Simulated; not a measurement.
# ScCl3 monolayer in a perpendicular field, part 3 of 4

Aim: how the ScCl3 monolayer screens a field along its normal, and what the field does to its bands. A positive field points along +c.

Plane-wave DFT, PBE-D3(BJ), built-in PAW (the session's first sound run).

So far, gap on the k-mesh (eV): step 2 (relaxation) 3.87; step 4 (atoms held, field 0.1 V/Å) 3.86; step 5 (single point, field -0.1 V/Å) 3.86; step 6 (atoms held, field 0.5 V/Å) 3.83; step 7 (single point, field -0.3 V/Å) 3.85.

### Step 8. Response, atoms held

This step: plane-wave DFT, PBE-D3(BJ), built-in PAW; response to a field along the normal, atoms held.

The dipoles give the slope, and the difference of two potentials shows where the field is screened.

Numbers from this step:

```yaml
equivalent_conductor_thickness_p_eps_0ae: 3.986 Å
distance_between_the_outer_atoms: 2.846 Å
```

Table of dipole of the cell by applied field:

| applied field (V/Å) | dipole of the cell (e·Å) |
| --- | --- |
| -0.300 | -0.232 |
| -0.100 | -0.0774 |
| 0.000 | -3.5e-6 |
| 0.100 | 0.0774 |
| 0.500 | 0.387 |

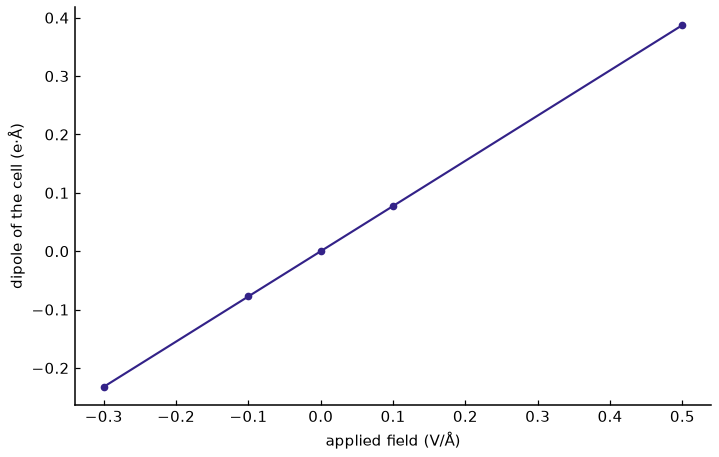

Dipole of the cell, plotted against applied field.

Local field over the applied field, running mean. From the potentials at -0.1 and 0.1 V/Å; running mean over 2.5 Å. The local field over applied field by z:

| z (Å) | local field over applied field |
| --- | --- |
| 5 | 0.999 |
| 6 | 0.986 |
| 7 | 0.880 |
| 8 | 0.581 |
| 9 | 0.297 |
| 10 | 0.203 |
| 11 | 0.208 |
| 12 | 0.329 |
| 13 | 0.633 |
| 14 | 0.910 |
| 15 | 0.990 |
| 16 | 0.999 |

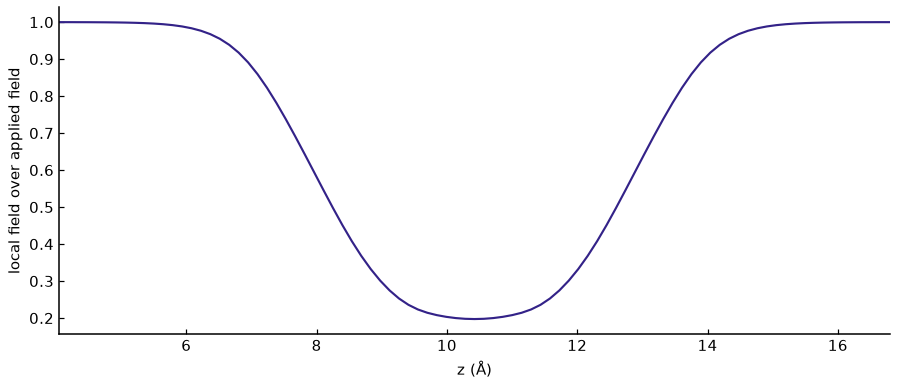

Local field over applied field, plotted against z.

Electrons, planar mean, per unit field. Table of induced electron density by z:

| z (Å) | induced electron density (e/Å³ per V/Å) |
| --- | --- |
| 5 | 3.6e-6 |
| 6 | 5.3e-5 |
| 7 | 6.1e-4 |
| 8 | 0.00340 |
| 9 | 9.0e-4 |
| 10 | -0.00116 |
| 11 | 0.00140 |
| 12 | -0.00139 |
| 13 | -0.00292 |
| 14 | -4.3e-4 |
| 15 | -3.6e-5 |
| 16 | -2.3e-6 |

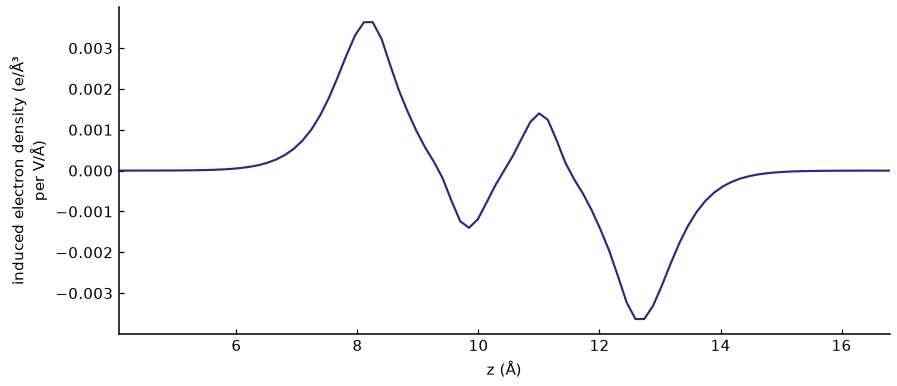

Induced electron density, plotted against z.

The smaller of the gaps on the path and on the k-mesh, counted as 0 under 0.03 eV; in a wide-gap layer a fall can come from a state in the tilted vacuum. Table of gap by applied field:

| applied field (V/Å) | gap (eV) |
| --- | --- |
| -0.300 | 3.85 |
| -0.100 | 3.86 |
| 0.000 | 3.87 |
| 0.100 | 3.86 |
| 0.500 | 3.83 |

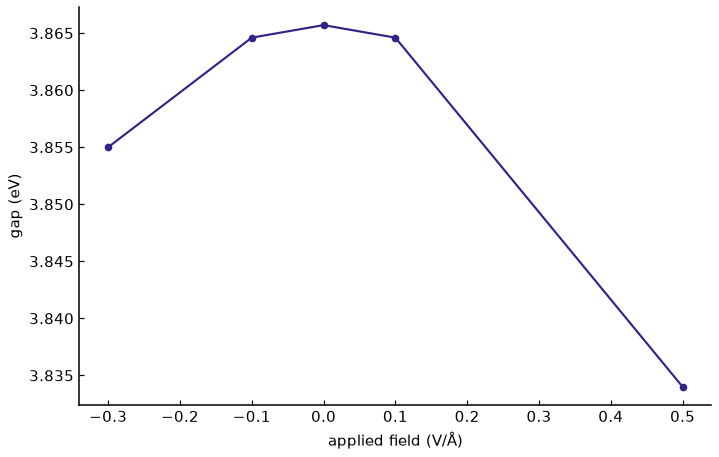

Gap, plotted against applied field.

By hand: between -0.1 and 0.1 V/Å the dipole changes by 0.1548 e·Å, a slope of 0.7742 e·Å²/V. A perfect conductor of thickness t has p = ε₀AEt, so t = 180.95 × 0.7742 / 35.145 = 3.99 Å (e/ε₀ = 180.95 V·Å, A in Å²).

The induced dipole is that of a conductor 3.99 Å thick.

### Step 9. Field on, atoms free, field 0.1 V/Å

This step: plane-wave DFT, PBE-D3(BJ), built-in PAW.

Now the atoms may follow the field. A weak field makes forces of meV/Å to tens of meV/Å, so the force tolerance is set well below the usual one.

Contents of input.yaml:

```yaml
crystal:
  lattice:
    - [6.3704090283, 0.0, 0.0]
    - [-3.1852045142, 5.516936051, 0.0]
    - [0.0, 0.0, 20.8464480067]
  atoms:
    - { symbol: Cl, position: [0.6411926181, 0.0, 0.4317282252] }
    - { symbol: Cl, position: [0.0, 0.6411926181, 0.4317282252] }
    - { symbol: Cl, position: [0.3588073819, 0.3588073819, 0.4317282252] }
    - { symbol: Sc, position: [0.3333333333, 0.6666666667, 0.5] }
    - { symbol: Sc, position: [0.6666666667, 0.3333333333, 0.5] }
    - { symbol: Cl, position: [0.3588073819, 0.0, 0.5682717748] }
    - { symbol: Cl, position: [0.0, 0.3588073819, 0.5682717748] }
    - { symbol: Cl, position: [0.6411926181, 0.6411926181, 0.5682717748] }
kpoints:
  mp_grid: { grid: [6, 6, 1] }
hamiltonian:
  xc: pbe
  dispersion: d3bj
scf:
  occupations: { method: fermi_dirac, width: 0.05 }
  convergence: { dr2_threshold: 1.0e-10 }
efield:
  axis: 3
  dipole_correction: true
  ramp_position: 0.9386
  ramp_width: 0.1228
  amplitude: 0.1
relax:
  f_tol: 0.001
  max_steps: 60
output:
  write_potential: true
  write_density: true
  volumetric_format: npy
```

Started as:

```console
$ dft run input.yaml --threads 4 --pin off --max-ram 12288MiB --backend cpu --events-out ev --progress --plain --runs-dir out
```

Numbers of over 12 decimals in the logs are rounded to 6 here.

The program printed:

```text
[...]
Crystal: 8 atoms, lattice volume = 732.651 Å³
Basis set: ecut = 420 eV, 14385 PW (Γ), exchange–correlation on 90×90×288 points (8 copies of the dense FFT grid, shifted against one another)
Bands: 40, of which v1, the nominal top of the filled ones, is band 32 counted from 1 (31 counted from 0)
Symmetry: 6 space group operations
k-points: 7 of 36 (time reversal used)
[...]
SCF iter   1: F=—  HF=-10768.162078 eV  |F-HF|=—  |Δ(HF+E_count)|=         —  Δρ=2.00e-2  dr2=4.48e0  ethr=3.10e-3  p=0.090 e·Å  D=2.22e-2 V/Å  ΔV_dip=-0.46 eV  dr2_dipole=3.12e-4  V_vac-E_F(+/−)=7.44/6.13 eV  ⟨swp⟩=7.0  Hψ=1243  notcnv=0
[...]
SCF iter  11: F=-10766.902441 eV  HF=-10766.902441 eV  |F-HF|=1.89e-10  |Δ(HF+E_count)|=   1.49e-9  Δρ=8.46e-8  dr2=5.20e-11  ethr=1.00e-12  p=0.077 e·Å  D=1.91e-2 V/Å  ΔV_dip=-0.40 eV  dr2_dipole=3.37e-15  V_vac-E_F(+/−)=6.89/5.52 eV  ⟨swp⟩=7.0  Hψ=1489  notcnv=0
SCF 1 converged in 11 iterations: F = -10766.902441 eV  dr2 = 5.20e-11
[...]
relax step   1: F+E_penalty+E_count = -10766.90244120 eV  Δ(F+E_penalty+E_count) = +0.000e0 eV  max|allowed force component| = 7.665e-2 eV/Å  Δτ_max = 0.0000 Å  (11 SCF iters, accepted)
[...]
SCF iter   8: F=-10766.902814 eV  HF=-10766.902814 eV  |F-HF|=4.73e-11  |Δ(HF+E_count)|=  5.46e-10  Δρ=3.53e-8  dr2=9.62e-12  ethr=1.00e-12  p=0.086 e·Å  D=2.12e-2 V/Å  ΔV_dip=-0.44 eV  dr2_dipole=2.28e-13  V_vac-E_F(+/−)=6.86/5.54 eV  ⟨swp⟩=7.0  Hψ=1414  notcnv=0
SCF 2 converged in 8 iterations: F = -10766.902814 eV  dr2 = 9.62e-12
relax step   2: F+E_penalty+E_count = -10766.90281376 eV  Δ(F+E_penalty+E_count) = -3.726e-4 eV  max|allowed force component| = 1.014e-2 eV/Å  Δτ_max = 0.0046 Å  (8 SCF iters, accepted)
SCF iter   1: F=—  HF=-10766.902883 eV  |F-HF|=—  |Δ(HF+E_count)|=         —  Δρ=1.50e-5  dr2=7.82e-6  ethr=1.14e-7  p=0.086 e·Å  D=2.12e-2 V/Å  ΔV_dip=-0.44 eV  dr2_dipole=1.82e-6  V_vac-E_F(+/−)=6.86/5.54 eV  ⟨swp⟩=2.6  Hψ=510  notcnv=0  defer=14
[...]
SCF iter   6: F=-10766.902821 eV  HF=-10766.902821 eV  |F-HF|=1.80e-10  |Δ(HF+E_count)|=  1.16e-10  Δρ=9.99e-8  dr2=4.63e-11  ethr=1.00e-12  p=0.085 e·Å  D=2.10e-2 V/Å  ΔV_dip=-0.44 eV  dr2_dipole=1.64e-13  V_vac-E_F(+/−)=6.87/5.54 eV  ⟨swp⟩=5.9  Hψ=1538  notcnv=0
SCF 3 converged in 6 iterations: F = -10766.902821 eV  dr2 = 4.63e-11
[...]
relax step   3: F+E_penalty+E_count = -10766.90282085 eV  Δ(F+E_penalty+E_count) = -7.085e-6 eV  max|allowed force component| = 3.210e-4 eV/Å  Δτ_max = 0.0004 Å  (6 SCF iters, accepted)
[...]
the band table was solved once a step of the walk had ended and its energy, with any forces and stress, was formed, with the checks that follow a solve (1411 applications of the Hamiltonian). They found nothing against the state; the energy, forces and stress were not computed again (output.eigenvalues in the input reference)
[...]
SCF converged after 6 iterations
Free energy (F): -10766.902821 eV
[...]
Internal energy: -10766.902821 eV  (E = F + TS)
E sigma→0 (E₀):  -10766.902821 eV
Fermi energy:    -3.445091 eV
Dipole field:    D = 0.020987 V/Å  (p = 0.084972 e·Å, saw-weighted, corrected)
Work function:   not extracted (applied field tilts the vacuum); planar V_es + V_field profile in the machine report
[...]
--- Forces (eV/Å), atoms counted from 1 ---
  atom   1  Cl    -0.00032103    -0.00000000     0.00018983
  atom   2  Cl     0.00016051    -0.00027802     0.00018983
  atom   3  Cl     0.00016051     0.00027802     0.00018983
  atom   4  Sc     0.00000000     0.00000000    -0.00025804
  atom   5  Sc     0.00000000    -0.00000000    -0.00025804
  atom   6  Cl    -0.00027823    -0.00000000    -0.00001530
  atom   7  Cl     0.00013911    -0.00024095    -0.00001530
  atom   8  Cl     0.00013911     0.00024095    -0.00001530
  max |Σ_I F_I| component: 7.52e-6 eV/Å
--- Band table (eV; the first three rows and the last of 7) ---
  k-point 0: bands = [... 28 lower, -5.5396, -5.5396, -5.3728, -5.3728, -1.1798, -1.1798, -1.1559, -1.1054, ... 4 higher]
  k-point 1: bands = [... 28 lower, -5.6281, -5.5601, -5.5132, -5.4161, -1.2912, -1.2416, -1.1657, -0.9595, ... 4 higher]
  k-point 2: bands = [... 28 lower, -5.8257, -5.6248, -5.4782, -5.4191, -1.4180, -1.3870, -1.1355, -1.0056, ... 4 higher]
  k-point 6: bands = [... 28 lower, -5.7797, -5.6734, -5.5203, -5.5203, -1.4915, -1.4915, -1.2120, -0.9867, ... 4 higher]
--- Relaxed structure (3 steps of the walk, 3 accepted, 0 SCFs on fresh bases) ---
  F+E_penalty+E_count = -10766.90282085 eV   max|allowed force component| = 3.210e-4 eV/Å
  atoms:
    - { symbol: Cl, position: [0.640961, 0, 0.431673] }
    - { symbol: Cl, position: [-5.551115123125783e-17, 0.640961, 0.431673] }
    - { symbol: Cl, position: [0.359039, 0.359039, 0.431673] }
    - { symbol: Sc, position: [0.333333, 0.666667, 0.500203] }
    - { symbol: Sc, position: [0.666667, 0.333333, 0.500203] }
    - { symbol: Cl, position: [0.358438, 0, 0.568192] }
    - { symbol: Cl, position: [0.0, 0.358438, 0.568192] }
    - { symbol: Cl, position: [0.641562, 0.641562, 0.568192] }
```

It took 10 s on 4 threads of Intel Xeon Platinum 8375C at 2.90GHz (Ice Lake), shared host; peak memory 1.1 GiB.

Hardly anything moved in the relaxation; the energy changed by under 0.2 meV an atom.

Numbers from this step:

```yaml
gap_on_the_k_mesh: 3.866 eV
dipole_along_the_normal: 0.08497 e·Å
```

The relaxation took 3 steps and lowered the energy by 3.8e-4 eV; the largest force on the free atoms ends at 3.2e-4 eV/Å.

The dipole is 0.0850 e·Å, and the gap on the mesh 3.866 eV.

### Step 10. Relaxing in the field, field -0.1 V/Å

The opposite sign, again from the field-free geometry; the difference of the two cancels what relaxes without a field.

input.yaml: that of step 9 with these lines changed.

```diff
@@ -27,3 +27,3 @@
   ramp_width: 0.1228
-  amplitude: 0.1
+  amplitude: -0.1
 relax:
```

The program printed:

```text
[...]
Crystal: 8 atoms, lattice volume = 732.651 Å³
Basis set: ecut = 420 eV, 14385 PW (Γ), exchange–correlation on 90×90×288 points (8 copies of the dense FFT grid, shifted against one another)
Bands: 40, of which v1, the nominal top of the filled ones, is band 32 counted from 1 (31 counted from 0)
Symmetry: 6 space group operations
k-points: 7 of 36 (time reversal used)
[...]
- { symbol: Cl, position: [-5.551115123125783e-17, 0.641562, 0.431808] }
    - { symbol: Cl, position: [0.358438, 0.358438, 0.431808] }
    - { symbol: Sc, position: [0.333333, 0.666667, 0.499797] }
    - { symbol: Sc, position: [0.666667, 0.333333, 0.499797] }
    - { symbol: Cl, position: [0.359039, 0, 0.568327] }
    - { symbol: Cl, position: [-2.7755575615628914e-17, 0.359039, 0.568327] }
    - { symbol: Cl, position: [0.640961, 0.640961, 0.568327] }
[key lines of the parts left out:]
SCF converged after 6 iterations
Free energy (F): -10766.902821 eV
Fermi energy:    -3.445091 eV
Dipole field:    D = -0.020987 V/Å  (p = -0.084972 e·Å, saw-weighted, corrected)
```

The job ended after 10 s (4 threads; peak memory 1.1 GiB; 38 s of CPU time).

Hardly anything moved in the relaxation; the energy changed by under 0.2 meV an atom.

Numbers from this step:

- dipole along the normal: -0.08497 e·Å

The relaxation took 3 steps and lowered the energy by 3.8e-4 eV; the largest force on the free atoms ends at 3.2e-4 eV/Å.

The dipole is -0.0850 e·Å, and the gap on the mesh 3.866 eV.

### Step 11. Response, atoms relaxed

This step: plane-wave DFT, PBE-D3(BJ), built-in PAW; response to a field along the normal, atoms relaxed.

The same analysis on the two relaxed runs holds the ionic part too; their mesh is coarser, so small differences from the held value can come from that.

Numbers from this step:

```yaml
equivalent_conductor_thickness_p_eps_0ae: 4.375 Å
```

The dipole of the cell by applied field:

| applied field (V/Å) | dipole of the cell (e·Å) |
| --- | --- |
| -0.1000 | -0.0850 |
| 0.1000 | 0.0850 |

Local field over the applied field, running mean. From the potentials at -0.1 and 0.1 V/Å; running mean over 2.5 Å. The local field over applied field by z:

| z (Å) | local field over applied field |
| --- | --- |
| 5 | 0.999 |
| 6 | 0.985 |
| 7 | 0.828 |
| 8 | 0.681 |
| 9 | 0.337 |
| 10 | -0.101 |
| 11 | -0.0734 |
| 12 | 0.440 |
| 13 | 0.693 |
| 14 | 0.877 |
| 15 | 0.990 |
| 16 | 0.999 |

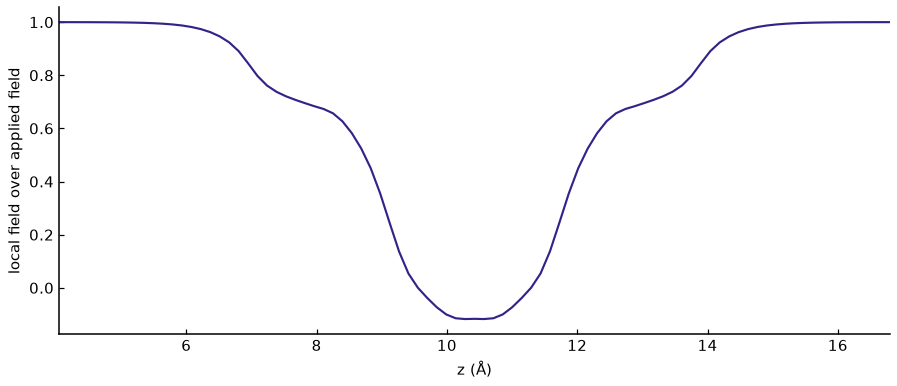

Local field over applied field against z.

Electrons, planar mean, per unit field. Induced electron density against z:

| z (Å) | induced electron density (e/Å³ per V/Å) |
| --- | --- |
| 5 | 3.6e-6 |
| 6 | 5.6e-5 |
| 7 | 7.0e-4 |
| 8 | 0.00684 |
| 9 | 5.8e-5 |
| 10 | -0.0395 |
| 11 | 0.0369 |
| 12 | -9.6e-4 |
| 13 | -0.00503 |
| 14 | -4.8e-4 |
| 15 | -3.7e-5 |
| 16 | -2.4e-6 |

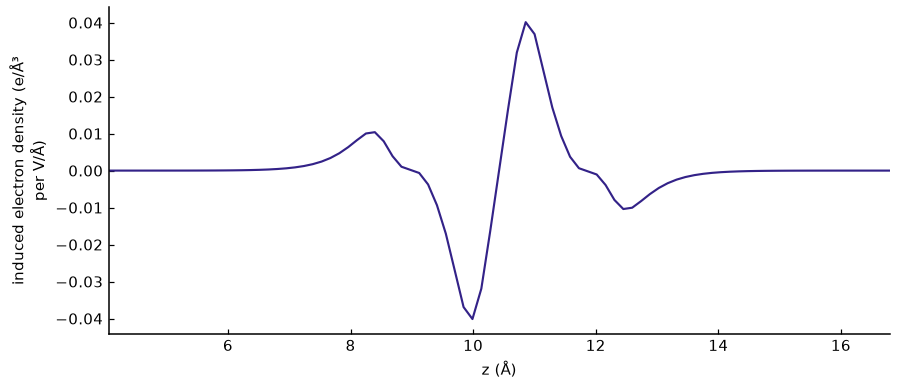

Induced electron density, plotted against z.

The induced dipole is that of a conductor 4.37 Å thick.

### Step 12. Same geometry, cutoff 420 eV, functional LDA

This step: plane-wave DFT, LDA, built-in PAW.

The geometry is kept and the functional is LDA; other changes against the main runs: SCF threshold 1.0e-10 → 1.0e-09 eV, k-mesh 12×12×1 → 6×6×1 and no dispersion term, which doesn't act on the electrons.

input.yaml: that of step 10 with these lines changed.

```diff
@@ -17,7 +17,6 @@
 hamiltonian:
-  xc: pbe
-  dispersion: d3bj
+  xc: lda
 scf:
   occupations: { method: fermi_dirac, width: 0.05 }
-  convergence: { dr2_threshold: 1.0e-10 }
+  convergence: { dr2_threshold: 1.0e-09 }
 efield:
@@ -27,6 +26,3 @@
   ramp_width: 0.1228
-  amplitude: -0.1
-relax:
-  f_tol: 0.001
-  max_steps: 60
+  amplitude: 0.1
 output:
```

The program printed:

```text
[...]
Crystal: 8 atoms, lattice volume = 732.651 Å³
Basis set: ecut = 420 eV, 14385 PW (Γ)
Bands: 40, of which v1, the nominal top of the filled ones, is band 32 counted from 1 (31 counted from 0)
Symmetry: 6 space group operations
k-points: 7 of 36 (time reversal used)
[...]
SCF iter   1: F=—  HF=-10460.388551 eV  |F-HF|=—  |Δ(HF+E_count)|=         —  Δρ=1.89e-2  dr2=3.87e0  ethr=3.10e-3  p=0.090 e·Å  D=2.22e-2 V/Å  ΔV_dip=-0.46 eV  dr2_dipole=2.92e-4  V_vac-E_F(+/−)=7.66/6.36 eV  ⟨swp⟩=8.0  Hψ=1227  notcnv=0
[...]
SCF iter  10: F=-10459.137195 eV  HF=-10459.137195 eV  |F-HF|=1.11e-10  |Δ(HF+E_count)|=   2.21e-9  Δρ=2.76e-7  dr2=6.65e-10  ethr=1.56e-12  p=0.078 e·Å  D=1.93e-2 V/Å  ΔV_dip=-0.40 eV  dr2_dipole=4.60e-12  V_vac-E_F(+/−)=7.12/5.75 eV  ⟨swp⟩=10.3  Hψ=1121  notcnv=0
SCF 1 converged in 10 iterations: F = -10459.137195 eV  dr2 = 6.65e-10
[...]
SCF converged after 10 iterations
Free energy (F): -10459.137195 eV
[...]
Internal energy: -10459.137195 eV  (E = F + TS)
E sigma→0 (E₀):  -10459.137195 eV
Fermi energy:    -3.689820 eV
Dipole field:    D = 0.019268 V/Å  (p = 0.078016 e·Å, saw-weighted, corrected)
Work function:   not extracted (applied field tilts the vacuum); planar V_es + V_field profile in the machine report
[...]
--- Band table (eV; the first three rows and the last of 7) ---
  k-point 0: bands = [... 28 lower, -5.7224, -5.7224, -5.5390, -5.5390, -1.4794, -1.4794, -1.4639, -1.4178, ... 4 higher]
  k-point 1: bands = [... 28 lower, -5.8109, -5.7453, -5.6907, -5.5856, -1.5994, -1.5473, -1.4643, -1.2597, ... 4 higher]
  k-point 2: bands = [... 28 lower, -6.0095, -5.8118, -5.6569, -5.5922, -1.7307, -1.7003, -1.4318, -1.3014, ... 4 higher]
  k-point 6: bands = [... 28 lower, -5.9703, -5.8638, -5.6991, -5.6991, -1.8085, -1.8085, -1.5175, -1.2826, ... 4 higher]
```

Elapsed: 4.7 s, on 4 threads; peak memory 1.1 GiB.

This step gave:

```yaml
dipole_along_the_normal: 0.07802 e·Å
```

The dipole is 0.0780 e·Å.

### Step 13. Same geometry, cutoff 420 eV, functional LDA (run 2)

The same run in the opposite field.

input.yaml: that of step 12 with these lines changed.

```diff
@@ -26,3 +26,3 @@
   ramp_width: 0.1228
-  amplitude: 0.1
+  amplitude: -0.1
 output:
```

The program printed:

```text
[...]
Crystal: 8 atoms, lattice volume = 732.651 Å³
Basis set: ecut = 420 eV, 14385 PW (Γ)
Bands: 40, of which v1, the nominal top of the filled ones, is band 32 counted from 1 (31 counted from 0)
Symmetry: 6 space group operations
k-points: 7 of 36 (time reversal used)
[...]
k-point 0: bands = [... 28 lower, -5.7224, -5.7224, -5.5390, -5.5390, -1.4794, -1.4794, -1.4639, -1.4178, ... 4 higher]
  k-point 1: bands = [... 28 lower, -5.8109, -5.7453, -5.6907, -5.5856, -1.5994, -1.5473, -1.4643, -1.2597, ... 4 higher]
  k-point 2: bands = [... 28 lower, -6.0095, -5.8118, -5.6569, -5.5922, -1.7307, -1.7003, -1.4318, -1.3014, ... 4 higher]
  k-point 6: bands = [... 28 lower, -5.9703, -5.8638, -5.6991, -5.6991, -1.8085, -1.8085, -1.5175, -1.2826, ... 4 higher]
[key lines of the parts left out:]
SCF converged after 10 iterations
Free energy (F): -10459.137195 eV
Fermi energy:    -3.689820 eV
Dipole field:    D = -0.019268 V/Å  (p = -0.078015 e·Å, saw-weighted, corrected)
```

Run time: 5.1 s. Hardware: 4 threads; peak memory 1 GiB.

The dipole is -0.0780 e·Å.

### Step 14. Response at this level

This step: plane-wave DFT, LDA, built-in PAW; response to a field along the normal, atoms held.

The two signs of the field give the slope at this level.

This step gave:

```yaml
equivalent_conductor_thickness_p_eps_0ae: 4.017 Å
```

The induced dipole is that of a conductor 4.02 Å thick.

(Part 3 of 4 ends here.)

[Logs are printed without paths, hosts, clocks, repeated set-up lines and the standing remarks that a program may print on its own settings, such as how far it seeks lower states.]

[Hosts, paths, dates, database ids (printed as entryN), source tags and the programs' standing remarks are cut or masked in the printed files.]

[Maps of the electrostatic potential energy from the program leave out the sawtooth potential of an applied field or a dipole correction, so their vacuum need not be flat; planar profiles and work functions include it.]
